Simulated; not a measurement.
# CH4BrFZn: two geometries relaxed, part 2 of 2

Aim: relax the geometries before and after the reaction (exchange4), and see whether they are two minima and how far apart in energy. Meant to form: Zn1–Br5, H4–F2; to break: Zn1–F2, H4–Br5. The start is a guess near the saddle point, from which both ends are pulled out.

RKS PBE-D4/def2-SVP. Earlier steps stand in the parts before.

## (4) Pulling towards end B

Springs on the bonds that form and break draw the guess towards this end; the thresholds are loose.

input.yaml

```yaml
crystal:
  periodic: [false, false, false]
  atoms:
    - { symbol: Zn, position_ang: [0.4792, 0.0519, -0.3854] }
    - { symbol: F, position_ang: [-1.3719, 0.1191, -1.4349] }
    - { symbol: C, position_ang: [0.2385, 0.0574, 1.5972] }
    - { symbol: H, position_ang: [-0.85, -0.0619, -2.4951] }
    - { symbol: Br, position_ang: [1.0135, -0.3356, -3.1346] }
    - { symbol: H, position_ang: [-0.8, -0.2102, 1.7448] }
    - { symbol: H, position_ang: [0.4164, 1.0405, 2.0117] }
    - { symbol: H, position_ang: [0.8744, -0.6612, 2.0963] }
basis:
  gaussian: { orbitals: def2-SVP }
hamiltonian:
  xc: pbe
  dispersion: d4
relax:
  f_tol: 0.15
  max_steps: 25
  restrain:
    - { distance: [0, 4], at: 2.42, k: 30.0 }
    - { distance: [3, 1], at: 0.88, k: 30.0 }
    - { distance: [0, 1], at: 3.09, k: 30.0 }
    - { distance: [3, 4], at: 2.81, k: 30.0 }
output:
  orbitals: {}
```

The run is started by

```
$ dft run input.yaml --threads 2 --pin off --max-ram 3072MiB --backend cpu --events-out ev --progress --plain --runs-dir out
```

Output:

```text
Warning: RAYON_NUM_THREADS=2 ignored (pool sized by the plan → 2); use --threads N
The last accepted step is kept in <dir> (removed where the run ends without a failure and the disk answers)
Engine: dft, aarch64-unknown-linux-gnu
Functional definition: PBE
  parameter kappa = 0.804
  parameter beta = 0.06672455060314922
  exchange = pbe_x(kappa = kappa, mu = beta*pi^2/3)
  correlation = pbe_c(beta = beta)
1241 factors; their error is unknown
mean field evaluation 1: about -122233.4414 eV, gradient 7.6e1 eV
mean field evaluation 2: about -122198.1313 eV, gradient 1.4e2 eV
mean field evaluation 4: about -122244.7960 eV, gradient 2.0e1 eV
mean field evaluation 8: about -122245.6874 eV, gradient 2.3e-1 eV
mean field evaluation 16: about -122245.5958 eV, gradient 3.9e-4 eV
mean field -122245.59583673 eV, -4492.4427859589 hartree, gradient 3.8e-5 eV, S^2 0.000000; 0 other end points of the search recorded, 0 dependent functions left out
the calculation of the forces begins
reference -122245.59588111 eV, -4492.4427875898 hartree; 42, 42 occupied and 69, 69 virtual orbitals, 1241 factors
relax step   1: F+E_penalty+E_count = -122245.72367457 eV  Δ(F+E_penalty+E_count) = +0.000e0 eV  max|allowed force component| = 2.336e0 eV/Å  E_restraint = 27.94327638 eV  max|allowed force component, restraints' pulls added| = 2.742e1 eV/Å  Δτ_max = 0.0000 Å  (28 SCF iters, accepted)
  distance Zn 0 - Br 4 = 2.8273 Å
  distance H 3 - F 1 = 1.1955 Å
  distance Zn 0 - F 1 = 2.1290 Å
  distance H 3 - Br 4 = 1.9891 Å
these checks for a lower state are left out or cut short: starts, cluster_reference, orbital_swaps, neighbouring_geometries, increment
1241 factors; their error is unknown
mean field -122245.85302727 eV, -4492.4522375367 hartree, gradient 1.2e-5 eV, S^2 0.000000; 0 other end points of the search recorded, 0 dependent functions left out
the calculation of the forces begins
reference -122245.85306996 eV, -4492.4522391057 hartree; 42, 42 occupied and 69, 69 virtual orbitals, 1241 factors
relax step   2: F+E_penalty+E_count = -122245.97790330 eV  Δ(F+E_penalty+E_count) = -2.542e-1 eV  max|allowed force component| = 1.758e0 eV/Å  E_restraint = 11.37252547 eV  max|allowed force component, restraints' pulls added| = 1.763e1 eV/Å  Δτ_max = 0.1948 Å  (34 SCF iters, accepted)
  distance Zn 0 - Br 4 = 2.7258 Å
  distance H 3 - F 1 = 1.0231 Å
  distance Zn 0 - F 1 = 2.4675 Å
  distance H 3 - Br 4 = 2.3033 Å
these checks for a lower state are left out or cut short: starts, cluster_reference, orbital_swaps, neighbouring_geometries, increment
1241 factors; their error is unknown
mean field evaluation 32: about -122245.8050 eV, gradient 2.1e-5 eV
mean field -122245.80495550 eV, -4492.4504709319 hartree, gradient 1.3e-5 eV, S^2 0.000000; 0 other end points of the search recorded, 0 dependent functions left out
the calculation of the forces begins
reference -122245.80499775 eV, -4492.4504724847 hartree; 42, 42 occupied and 69, 69 virtual orbitals, 1241 factors
relax step   3: F+E_penalty+E_count = -122245.92727446 eV  Δ(F+E_penalty+E_count) = +5.063e-2 eV  max|allowed force component| = 2.810e0 eV/Å  E_restraint = 2.37639800 eV  max|allowed force component, restraints' pulls added| = 9.034e0 eV/Å  Δτ_max = 0.1942 Å  (35 SCF iters, accepted)
  distance Zn 0 - Br 4 = 2.5746 Å
  distance H 3 - F 1 = 0.8922 Å
  distance Zn 0 - F 1 = 2.8031 Å
  distance H 3 - Br 4 = 2.5818 Å
these checks for a lower state are left out or cut short: starts, cluster_reference, orbital_swaps, neighbouring_geometries, increment
1241 factors; their error is unknown
mean field -122245.94684222 eV, -4492.4556851726 hartree, gradient 2.3e-5 eV, S^2 0.000000; 0 other end points of the search recorded, 0 dependent functions left out
the calculation of the forces begins
reference -122245.94688462 eV, -4492.4556867311 hartree; 42, 42 occupied and 69, 69 virtual orbitals, 1241 factors
relax step   4: F+E_penalty+E_count = -122246.06772850 eV  Δ(F+E_penalty+E_count) = -1.405e-1 eV  max|allowed force component| = 2.604e0 eV/Å  E_restraint = 0.06048787 eV  max|allowed force component, restraints' pulls added| = 2.840e0 eV/Å  Δτ_max = 0.1947 Å  (28 SCF iters, accepted)
  distance Zn 0 - Br 4 = 2.4230 Å
  distance H 3 - F 1 = 0.8907 Å
  distance Zn 0 - F 1 = 3.0342 Å
  distance H 3 - Br 4 = 2.7818 Å
these checks for a lower state are left out or cut short: starts, cluster_reference, orbital_swaps, neighbouring_geometries, increment
1241 factors; their error is unknown
mean field -122246.17390845 eV, -4492.4640297026 hartree, gradient 8.4e-6 eV, S^2 0.000000; 0 other end points of the search recorded, 0 dependent functions left out
the calculation of the forces begins
reference -122246.17395095 eV, -4492.4640312648 hartree; 42, 42 occupied and 69, 69 virtual orbitals, 1241 factors
relax step   5: F+E_penalty+E_count = -122246.29581930 eV  Δ(F+E_penalty+E_count) = -2.281e-1 eV  max|allowed force component| = 1.339e0 eV/Å  E_restraint = 0.03641817 eV  max|allowed force component, restraints' pulls added| = 6.147e-1 eV/Å  Δτ_max = 0.2000 Å  (35 SCF iters, accepted)
  distance Zn 0 - Br 4 = 2.3998 Å
  distance H 3 - F 1 = 0.9233 Å
  distance Zn 0 - F 1 = 3.0799 Å
  distance H 3 - Br 4 = 2.8035 Å
these checks for a lower state are left out or cut short: starts, cluster_reference, orbital_swaps, neighbouring_geometries, increment
1241 factors; their error is unknown
mean field -122246.19171836 eV, -4492.4646842051 hartree, gradient 7.0e-6 eV, S^2 0.000000; 0 other end points of the search recorded, 0 dependent functions left out
the calculation of the forces begins
reference -122246.19176098 eV, -4492.4646857710 hartree; 42, 42 occupied and 69, 69 virtual orbitals, 1241 factors
relax step   6: F+E_penalty+E_count = -122246.31331558 eV  Δ(F+E_penalty+E_count) = -1.750e-2 eV  max|allowed force component| = 1.030e0 eV/Å  E_restraint = 0.03969905 eV  max|allowed force component, restraints' pulls added| = 9.549e-2 eV/Å  Δτ_max = 0.1021 Å  (29 SCF iters, accepted)
  distance Zn 0 - Br 4 = 2.3880 Å
  distance H 3 - F 1 = 0.9190 Å
  distance Zn 0 - F 1 = 3.0816 Å
  distance H 3 - Br 4 = 2.8046 Å
1241 factors; their error is unknown
mean field evaluation 64: about -122246.2726 eV, gradient 2.6e0 eV
mean field -122246.19171836 eV, -4492.4646842051 hartree, gradient 6.9e-6 eV, S^2 0.000000; 1 other end points of the search recorded, 0 dependent functions left out
the calculation of the forces begins
reference -122246.19176098 eV, -4492.4646857710 hartree; 42, 42 occupied and 69, 69 virtual orbitals, 1241 factors
Total energy: -122246.31335819 eV, -4492.4691543861 hartree
Atom 0 at     0.776473    -0.084728    -0.336331 Å, force     0.009147    -0.024495    -0.946860 eV/Å
Atom 1 at    -1.928373     0.097549    -1.801548 Å, force    -0.499642     0.093841     1.030363 eV/Å
Atom 2 at     0.341846     0.040263     1.545403 Å, force     0.013262    -0.049576    -0.048639 eV/Å
Atom 3 at    -1.364921     0.010950    -2.522354 Å, force     0.879489    -0.125290    -0.918451 eV/Å
Atom 4 at     1.425376    -0.250941    -2.628416 Å, force    -0.403166     0.075908     0.874166 eV/Å
Atom 5 at    -0.735988    -0.172167     1.682395 Å, force    -0.031022    -0.004770     0.000388 eV/Å
Atom 6 at     0.555927     1.054385     1.932799 Å, force     0.020139     0.046978    -0.004551 eV/Å
Atom 7 at     0.929759    -0.695311     2.128052 Å, force     0.011791    -0.012595     0.013584 eV/Å
Dipole moment:     0.056606     0.008643     0.342563 e Å
```

It took 13 s on 2 threads of Arm Neoverse V2, shared host; peak memory 0.16 GiB.

The steps of the relaxation:

| step | energy from step 1 (eV) | largest force component (eV/Å) |
| --- | --- | --- |
| 1 | 0.0000 | 2.3362 |
| 2 | -0.2542 | 1.7585 |
| 3 | -0.2036 | 2.8097 |
| 4 | -0.3441 | 2.6043 |
| 5 | -0.5721 | 1.3387 |
| 6 | -0.5896 | 1.0304 |

Step 1 is the start. Energies and forces in the table leave out the springs, which the log lists apart; the run stops on the force with the springs' pull added.

After: Bond lengths: Zn1–C3 1.935 Å, F2–H4 0.919 Å, Zn1–Br5 2.388 Å, C3–H6 1.107 Å, C3–H7 1.107 Å, C3–H8 1.107 Å. Angles: Zn1–C3–H6 109.1°, Zn1–C3–H7 110.9°, Zn1–C3–H8 110.5°, H6–C3–H7 108.7°, H6–C3–H8 108.9°, H7–C3–H8 108.8°, C3–Zn1–Br5 177.2°.

Pairs that crossed the distance rule for bonds on the way: came closer F2–H4; moved apart Zn1–F2.

## (5) End point B

It starts where the restrained run ended.

input.yaml

```yaml
crystal:
  periodic: [false, false, false]
  atoms:
    - { symbol: Zn, position_ang: [0.776473, -0.084728, -0.336331] }
    - { symbol: F, position_ang: [-1.928373, 0.097549, -1.801548] }
    - { symbol: C, position_ang: [0.341846, 0.040263, 1.545403] }
    - { symbol: H, position_ang: [-1.364921, 0.01095, -2.522354] }
    - { symbol: Br, position_ang: [1.425376, -0.250941, -2.628416] }
    - { symbol: H, position_ang: [-0.735988, -0.172167, 1.682395] }
    - { symbol: H, position_ang: [0.555927, 1.054385, 1.932799] }
    - { symbol: H, position_ang: [0.929759, -0.695311, 2.128052] }
basis:
  gaussian: { orbitals: def2-SVP }
hamiltonian:
  xc: pbe
  dispersion: d4
relax:
  f_tol: 0.03
  max_steps: 50
output:
  orbitals: {}
```

The run is started by

```
$ dft run input.yaml --threads 2 --pin off --max-ram 3072MiB --backend cpu --events-out ev --progress --plain --runs-dir out
```

Output (excerpt; [...] marks lines left out):

```text
Warning: RAYON_NUM_THREADS=2 ignored (pool sized by the plan → 2); use --threads N
[...]
[... 1 set-up line as earlier in the session ...]
[...]
1241 factors; their error is unknown
[...]
mean field -122246.19171518 eV, -4492.4646840882 hartree, gradient 8.0e-5 eV, S^2 0.000000; 0 other end points of the search recorded, 0 dependent functions left out
[...]
reference -122246.19175780 eV, -4492.4646856544 hartree; 42, 42 occupied and 69, 69 virtual orbitals, 1241 factors
relax step   1: F+E_penalty+E_count = -122246.31331239 eV  Δ(F+E_penalty+E_count) = +0.000e0 eV  max|allowed force component| = 1.030e0 eV/Å  Δτ_max = 0.0000 Å  (26 SCF iters, accepted)
[...]
relax step   7: F+E_penalty+E_count = -122246.64675057 eV  Δ(F+E_penalty+E_count) = -2.408e-3 eV  max|allowed force component| = 3.731e-2 eV/Å  Δτ_max = 0.0384 Å  (28 SCF iters, accepted)
[...]
reference -122246.51375899 eV, -4492.4765189797 hartree; 42, 42 occupied and 69, 69 virtual orbitals, 1241 factors
Total energy: -122246.64700127 eV, -4492.4814155431 hartree
Atom 0 at     0.392826    -0.061089    -0.456275 Å, force     0.003843    -0.000991    -0.005360 eV/Å
Atom 1 at    -1.559221     0.085067    -1.589221 Å, force     0.008849    -0.001253    -0.004374 eV/Å
Atom 2 at     0.258885     0.039643     1.475425 Å, force     0.001161     0.000397     0.000899 eV/Å
Atom 3 at    -0.977524    -0.009459    -2.358825 Å, force    -0.005777     0.002096     0.002680 eV/Å
Atom 4 at     1.191905    -0.238992    -2.653488 Å, force    -0.005567    -0.000227     0.007265 eV/Å
Atom 5 at    -0.779420    -0.176160     1.796749 Å, force    -0.000297    -0.000816     0.000227 eV/Å
Atom 6 at     0.533263     1.053132     1.831222 Å, force    -0.001089    -0.002218    -0.000039 eV/Å
Atom 7 at     0.939385    -0.692142     1.954413 Å, force    -0.001122     0.003012    -0.001298 eV/Å
Dipole moment:    -0.094433     0.019030     0.207739 e Å
```

Run time: 16 s. Hardware: 2 threads of Arm Neoverse V2, shared host; peak memory 0.16 GiB.

Step by step:

| step | energy from step 1 (eV) | largest force component (eV/Å) |
| --- | --- | --- |
| 1 | 0.0000 | 1.0304 |
| 2 | -0.1760 | 0.4148 |
| 3 | -0.2877 | 0.4272 |
| 4 | -0.2981 | 0.6537 |
| 5 | -0.3124 | 0.6831 |
| 6 | -0.3310 | 0.1064 |
| 7 | -0.3334 | 0.0373 |
| 8 | -0.3336 | 0.0088 |

Step 1 is the start.

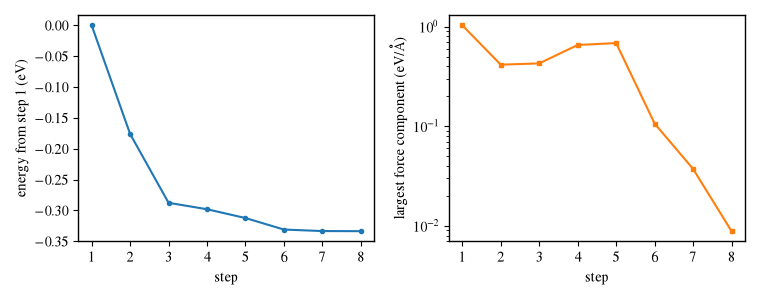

Energy and largest force along the relaxation.

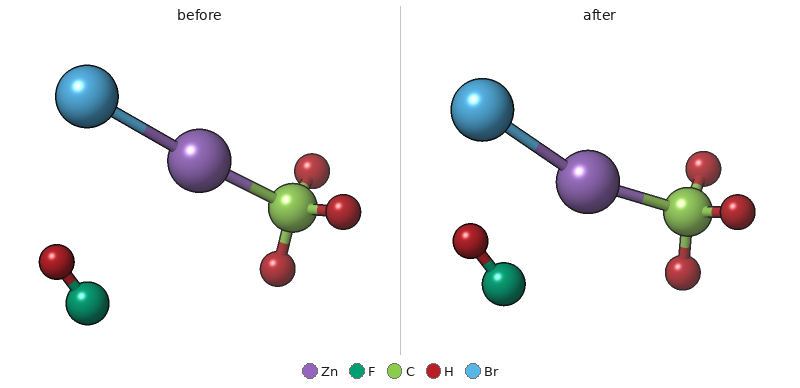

Before and after, at one scale.

After: Bond lengths: Zn1–C3 1.939 Å, F2–H4 0.969 Å, Zn1–Br5 2.345 Å, C3–H6 1.108 Å, C3–H7 1.109 Å, C3–H8 1.108 Å. Angles: Zn1–C3–H6 110.1°, Zn1–C3–H7 110.5°, Zn1–C3–H8 110.7°, H6–C3–H7 108.5°, H6–C3–H8 108.8°, H7–C3–H8 108.2°, C3–Zn1–Br5 164.0°.

## (6) Summary of results

This closing draws on all 2 parts.

| quantity | value |
| --- | --- |
| end A | 14 moves, 0.819 eV lower |
| end B | 7 moves, 0.334 eV lower |
| largest difference between the ends | 0.20 Å |
| end B relative to end A | +0.001 eV |

**Reading.** The two relaxations end at one structure, within 0.20 Å: no second minimum was found from this start, which doesn't rule one out.
